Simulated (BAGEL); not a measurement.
# C3H6Mg (MgMe(vinyl)): PBE0/cc-pVDZ (density fitting with qzvpp-jkfit)

What is the energy change on altering one bond length of C3H6Mg (MgMe(vinyl)) at PBE0/cc-pVDZ (density fitting with qzvpp-jkfit)? 

The results are computed with BAGEL 1.2.2.

5 further runs of the same task are left out: 4 that didn't finish, 1 set aside as unsound or not needed.

## 1. The molecule

The species is C3H6Mg (10 atoms), meant as a singlet with charge 0. As SMILES, `C=[CH][Mg][CH3]`. Geometry: a GFN1-xTB relaxation, a rough one for these elements and not checked as a minimum.

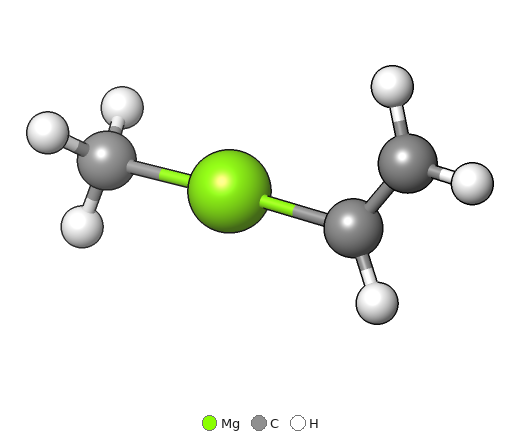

The structure, seen from a chosen angle (magnesium green, carbon grey, hydrogen white).

## 2. A single-point energy at PBE0/cc-pVDZ (density fitting with qzvpp-jkfit)

input.json

```json
{ "bagel" : [

{
  "title" : "molecule",
  "basis" : "cc-pvdz.json",
  "df_basis" : "qzvpp-jkfit",
  "angstrom" : "true",
  "geometry" : [
    { "atom" : "Mg", "xyz" : [   -0.044810,   -0.278040,    0.442390 ] },
    { "atom" : "C", "xyz" : [   -0.084850,   -0.308010,    2.537360 ] },
    { "atom" : "H", "xyz" : [   -0.753580,    0.454770,    2.939260 ] },
    { "atom" : "H", "xyz" : [    0.905470,   -0.148940,    2.967000 ] },
    { "atom" : "H", "xyz" : [   -0.445040,   -1.282770,    2.872580 ] },
    { "atom" : "C", "xyz" : [   -0.072390,   -0.327030,   -1.656370 ] },
    { "atom" : "C", "xyz" : [    0.192660,    0.733070,   -2.407760 ] },
    { "atom" : "H", "xyz" : [   -0.317860,   -1.246690,   -2.195850 ] },
    { "atom" : "H", "xyz" : [    0.451130,    1.707540,   -1.999490 ] },
    { "atom" : "H", "xyz" : [    0.169260,    0.696120,   -3.499120 ] }
  ]
},
{ "title" : "ks", "xc_func" : "pbe0" },
{ "title" : "print", "file" : "orbitals.molden", "orbitals" : "true" }

]}
```

The basis set cc-pVDZ is read from a file made from the Basis Set Exchange's data (not shown).

Started as:

```console
$ BAGEL_NUM_THREADS=1 BAGEL input.json > input.out
```

Log:

```text
* using 1 threads per process

  ===============================================================
  ===============================================================

  *** Geometry ***

  { "atom" : "Mg", "xyz" : [     -0.084679,     -0.525419,      0.835996 ] },
  { "atom" : "C", "xyz" : [     -0.160343,     -0.582055,      4.794915 ] },
  { "atom" : "H", "xyz" : [     -1.424060,      0.859391,      5.554396 ] },
  { "atom" : "H", "xyz" : [      1.711090,     -0.281456,      5.606817 ] },
  { "atom" : "H", "xyz" : [     -0.841004,     -2.424084,      5.428389 ] },
  { "atom" : "C", "xyz" : [     -0.136797,     -0.617997,     -3.130086 ] },
  { "atom" : "C", "xyz" : [      0.364075,      1.385302,     -4.550007 ] },
  { "atom" : "H", "xyz" : [     -0.600668,     -2.355903,     -4.149555 ] },
  { "atom" : "H", "xyz" : [      0.852512,      3.226783,     -3.778488 ] },
  { "atom" : "H", "xyz" : [      0.319855,      1.315476,     -6.612378 ] },

  Number of auxiliary basis functions:      445

  Since a DF basis is specified, we compute 2- and 3-index integrals:
    o Being stored without compression. Storage requirement is 0.029 GB

  Number of basis functions:       90
  Number of electrons      :       36

    * METHOD: MOLECULE                             0.18

  *** Kohn-Sham DFT ***

    * Removing 17651 points whose weight is below 1.00e-10
    * Grid points: 131409

  === Nuclear Repulsion ===
   114.4219022693

       - DIIS with orbital gradients will be used.

  === KS iteration (pbe0 / cc-pvdz.json) ===
      0       -292.54203840          0.09042496           0.33
      1       -271.53150835          0.10232997           0.31
      2       -217.30032063          0.17756134           0.30
      3       -289.98600079          0.09066790           0.30
      4       -315.62630546          0.05927086           0.30
      5       -317.32863624          0.02332263           0.31
      6       -317.56849781          0.01515131           0.32
      7       -317.69313914          0.00354872           0.31
      8       -317.69870153          0.00155210           0.31
      9       -317.69999901          0.00043623           0.31
     10       -317.70010098          0.00004907           0.31
     11       -317.70010202          0.00002454           0.31
     12       -317.70010228          0.00000901           0.31
     13       -317.70010232          0.00000300           0.31
     14       -317.70010233          0.00000133           0.31
     15       -317.70010233          0.00000057           0.31
     16       -317.70010233          0.00000010           0.32
     17       -317.70010233          0.00000002           0.32
     18       -317.70010233          0.00000001           0.32
    * SCF iteration converged.

    * Permanent dipole moment:
           (   -0.018626,     0.023331,    -0.091805) a.u.

    * METHOD: KS                                   6.65

    * METHOD: PRINT                                0.01

  ===============================================================
```

Wall time 7.2 s (1 thread of Arm Neoverse V2, shared host); peak memory 0.52 GiB.

## 3. The distorted shape, same level

input.json

```json
{ "bagel" : [

{
  "title" : "molecule",
  "basis" : "cc-pvdz.json",
  "df_basis" : "qzvpp-jkfit",
  "angstrom" : true,
  "geometry" : [
    { "atom" : "Mg", "xyz" : [      -0.256859,      -1.126157,       1.043528 ] },
    { "atom" : "C", "xyz" : [      -0.296899,      -1.156127,       3.138498 ] },
    { "atom" : "H", "xyz" : [      -0.965629,      -0.393347,       3.540398 ] },
    { "atom" : "H", "xyz" : [       0.693421,      -0.997057,       3.568138 ] },
    { "atom" : "H", "xyz" : [      -0.657089,      -2.130887,       3.473718 ] },
    { "atom" : "C", "xyz" : [      -0.284439,      -1.175147,      -1.055232 ] },
    { "atom" : "C", "xyz" : [       0.192660,       0.733070,      -2.407760 ] },
    { "atom" : "H", "xyz" : [      -0.529909,      -2.094807,      -1.594712 ] },
    { "atom" : "H", "xyz" : [       0.451130,       1.707540,      -1.999490 ] },
    { "atom" : "H", "xyz" : [       0.169260,       0.696120,      -3.499120 ] }
  ]
},

{
  "title" : "ks",
  "xc_func" : "pbe0"
},

{
  "title" : "print",
  "file" : "orbitals.molden",
  "orbitals" : true
}

]}
```

The basis set cc-pVDZ is read from a file made from the Basis Set Exchange's data (not shown).

Started as:

```console
$ BAGEL_NUM_THREADS=1 BAGEL input.json > input.out
```

Log:

```text
* using 1 threads per process

  ===============================================================
  ===============================================================

  *** Geometry ***

  { "atom" : "Mg", "xyz" : [     -0.485393,     -2.128128,      1.971982 ] },
  { "atom" : "C", "xyz" : [     -0.561058,     -2.184763,      5.930902 ] },
  { "atom" : "H", "xyz" : [     -1.824774,     -0.743318,      6.690383 ] },
  { "atom" : "H", "xyz" : [      1.310376,     -1.884165,      6.742804 ] },
  { "atom" : "H", "xyz" : [     -1.241718,     -4.026793,      6.564376 ] },
  { "atom" : "C", "xyz" : [     -0.537512,     -2.220706,     -1.994099 ] },
  { "atom" : "C", "xyz" : [      0.364075,      1.385302,     -4.550007 ] },
  { "atom" : "H", "xyz" : [     -1.001383,     -3.958612,     -3.013569 ] },
  { "atom" : "H", "xyz" : [      0.852512,      3.226783,     -3.778488 ] },
  { "atom" : "H", "xyz" : [      0.319855,      1.315476,     -6.612378 ] },

  Number of auxiliary basis functions:      445

  Since a DF basis is specified, we compute 2- and 3-index integrals:
    o Being stored without compression. Storage requirement is 0.029 GB

  Number of basis functions:       90
  Number of electrons      :       36

    * METHOD: MOLECULE                             0.18

  *** Kohn-Sham DFT ***

    * Removing 16136 points whose weight is below 1.00e-10
    * Grid points: 132924

  === Nuclear Repulsion ===
   101.8570930014

       - DIIS with orbital gradients will be used.

  === KS iteration (pbe0 / cc-pvdz.json) ===
      0       -289.22563201          0.06857456           0.32
      1       -185.49082823          0.11272194           0.30
      2       -232.07526381          0.14787763           0.31
      3       -295.57070869          0.08422143           0.31
      4       -300.82490723          0.08139870           0.31
      5       -303.72031220          0.07447929           0.30
      6       -315.33253447          0.03839362           0.31
      7       -316.05308719          0.03510158           0.30
      8       -317.26746591          0.01607783           0.30
      9       -316.80432626          0.02805815           0.31
     10       -317.33420894          0.01237353           0.31
     11       -317.40568386          0.00758180           0.31
     12       -317.43558706          0.00195921           0.31
     13       -317.43706570          0.00116781           0.31
     14       -317.43775801          0.00016356           0.32
     15       -317.43777117          0.00004004           0.32
     16       -317.43777210          0.00000735           0.32
     17       -317.43777213          0.00000373           0.32
     18       -317.43777213          0.00000140           0.32
     19       -317.43777213          0.00000083           0.32
     20       -317.43777213          0.00000062           0.30
     21       -317.43777213          0.00000028           0.30
     22       -317.43777213          0.00000007           0.31
     23       -317.43777213          0.00000001           0.31
     24       -317.43777213          0.00000002           0.32
     25       -317.43777213          0.00000000           0.32
    * SCF iteration converged.

    * Permanent dipole moment:
           (   -0.004953,     0.072894,    -0.139020) a.u.

    * METHOD: KS                                   8.76

    * METHOD: PRINT                                0.01

  ===============================================================
```

Wall time 9.3 s (1 thread of Arm Neoverse V2, shared host); peak memory 0.53 GiB.

## 4. Results

Level: PBE0/cc-pVDZ (density fitting with qzvpp-jkfit).

```
                                                         quantity          value
                                        first shape: total energy  -317.70010 Eh
                                       first shape: dipole moment         0.25 D
                                         first shape: HOMO energy       -6.42 eV
                                         first shape: LUMO energy       -0.34 eV
                                       first shape: HOMO–LUMO gap        6.08 eV
                                    distorted shape: total energy  -317.43777 Eh
                                   distorted shape: dipole moment         0.40 D
                                     distorted shape: HOMO energy       -5.10 eV
                                     distorted shape: LUMO energy       -2.69 eV
                                   distorted shape: HOMO–LUMO gap        2.41 eV
energy change with the C6–C7 bond stretched from 1.326 to 2.387 Å       7.138 eV
```

One bond (distorted shape) is far stretched, which a spin-restricted single reference describes badly; a broken-symmetry solution may lie lower. With the C6–C7 bond stretched from 1.326 to 2.387 Å the energy rises by 7.14 eV (689 kJ/mol). The first shape isn't relaxed at this level, so the change isn't measured from a minimum. A restricted reference can't describe the breaking bond well at this length.
